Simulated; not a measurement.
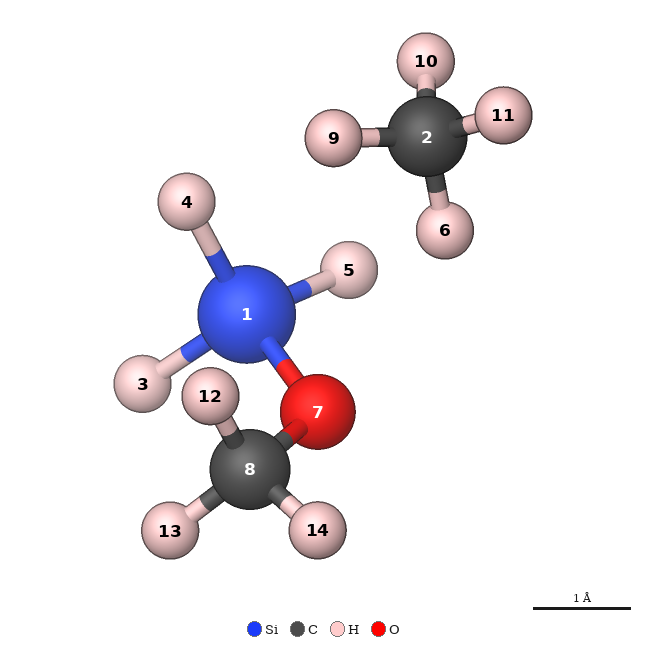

Computed geometry: PBE0-D4/def2-TZVP optimisation.

Describe the coordination of atom 7.

O7 has 2 neighbours (Si1 at 1.64, C8 at 1.41 Å); the arrangement is bent.

How are the neighbours of atom 8 arranged?

C8 has 4 neighbours (O7 at 1.41, H12 at 1.10, H13 at 1.10, H14 at 1.09 Å); the arrangement is tetrahedral.

What is the geometry at Si1?

Si1 has 4 neighbours (H3 at 1.49, H4 at 1.49, H5 at 1.48, O7 at 1.64 Å); the arrangement is tetrahedral.

How are the neighbours of atom 2 arranged?

C2 has 4 neighbours (H6 at 1.09, H9 at 1.09, H10 at 1.09, H11 at 1.09 Å); the arrangement is tetrahedral.

Cost: the PBE0-D4/def2-TZVP run behind this (14 atoms in its input) took 47 s on 8 threads of Arm Neoverse V2. The host was shared, and the program was a development build.
